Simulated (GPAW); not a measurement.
# Polarising Zr2NOS MXene monolayer with a field along the normal

The dipole of the cell at several fields, atoms fixed. What does the strongest field give, and what length does the slope stand for?

**Method.** GPAW 26.7.0, plane waves (500 eV), PAW setups, PBE, 12×12 mesh, a dipole layer in the vacuum; geometry relaxed without an applied field with GPAW. The cell's area is 9.46 Å², and e/ε0 = 180.95 V Å.

Results, with one row withheld:

```tsv
field (V/Å)	dipole (e Å)
−0.2	−0.0097
−0.1	0.0251
−0.05	0.0424
0.05	0.0771
0.1	0.0945
0.2	0.1292
0.3	?
```

**Question.** What is the dipole at 0.3 V/Å?

Worked answer. A line through the 6 points has the slope α = 0.347 e Å per V/Å and the intercept p₀ = 0.0598 e Å (r.m.s. residual 2.7e−05). At 0.3 V/Å it gives p = 0.0598 + 0.347 × 0.3 = 0.1639 e Å; the run gives 0.1640 e Å, so the response stays linear to 0.0 % of the induced part. Dividing by ε0 and the area: α/(ε0 A) = 0.347 × 180.95 / 9.46 = 6.64 Å, against 5.23 Å between the outer nuclei.

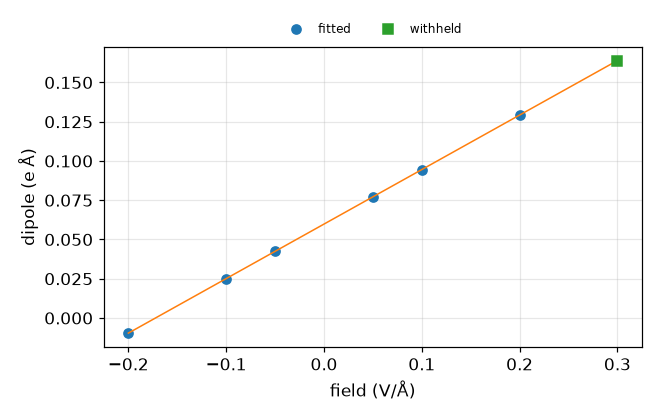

The line and the withheld run.

**Limits.** This is the electronic response alone; ions that move would add to it in polar layers. No run was spin-polarised, so magnetic states weren't tested. Layers with unlike faces were relaxed with their cell in a fully periodic cell without the dipole layer, so their atoms felt a small spurious field.

Measured cost of this study's runs, whether or not they are used above (GPAW, PBE, Zr2SNO, 5 atoms, k-mesh 12×12), all on 1 thread of AMD EPYC 9B14 (Zen 4), shared host:

| run | cutoff | runs | wall time |
| --- | --- | --- | --- |
| relaxation | 600 eV | 1 | 7.7 min |
| whole script | 500 eV | 8 | 42 s to 2.3 min each |

[Logs are printed without paths, hosts, clocks, repeated set-up lines and the standing remarks that a program may print on its own settings, such as how far it seeks lower states.]
